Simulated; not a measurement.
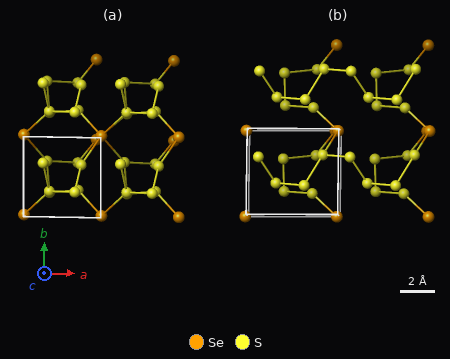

The structure of solid SeS4 (a generated structure, set up in P1) (coarse preliminary run) before (left) and after (right) a relaxation, at one scale.

Style: ball-and-stick. Shown: the cell of the calculation, repeated 2 × 2 × 1 with one cell outlined, along the c axis.

All numbers below come from an electronic-structure code, DFT PBE, scalar-relativistic, plane waves, PAW. Settings: plane-wave cutoff 420 eV; k-point mesh 6 × 6 × 4; occupations gaussian; smearing width 0.2 eV; no spin polarisation; cell and atoms relaxed; force threshold 0.025 eV/Å; at most 60 steps.

**What changed between the two?**

The run was cut off at its time limit before the relaxation converged, so the last structure is only a point on the way. After 5 geometry steps the energy has fallen by 4.598 eV per cell of the calculation. Largest force component: 1.7 eV/Å at the start, 1.7 eV/Å at the end. The pressure goes from 5.65 to 1.61 GPa. An S atom moves most relative to the cell: 0.79 Å along [−3 0 −1]. By element the largest moves are S 0.79 Å, Se 0.24 Å. Cell: a 4.599 → 5.443 Å (+18.3 %), b 4.751 → 5.105 Å (+7.4 %), c 9.132 → 9.678 Å (+6.0 %), α 89.0° → 87.4°, β 90.0° → 91.7°, γ 91.0° → 89.4°. Volume +34.6 %. Near-neighbour distances that change, for instance: S–S 2.771 → 3.983 Å, S–S 2.641 → 3.598 Å, S–S 2.832 → 1.912 Å, S–Se 2.705 → 3.607 Å. New near contacts form: S–S (2.83 → 1.91 Å). Near contacts open: S–Se (2.69 → 3.59 Å), S–Se (2.71 → 3.61 Å). Bond angles that change, for instance: S–S–S 70.2° → 100.5°, S–S–S 66.6° → 96.2°, S–S–S 62.6° → 86.8°. The space group stays P1 (No. 1).

Cost: the PBE cell relaxation behind this (10 atoms in its input) was stopped at its time limit after 5.4 min of wall time on one thread of Intel Xeon Platinum 8488C (Sapphire Rapids), with a peak memory of 0.82 GiB. The command was `dft run input.yaml --threads 1 --pin off --max-ram 2048MiB --backend cpu --events-out ev --progress --plain --runs-dir out`. The host was shared, so the time is rough. The program was a development build.
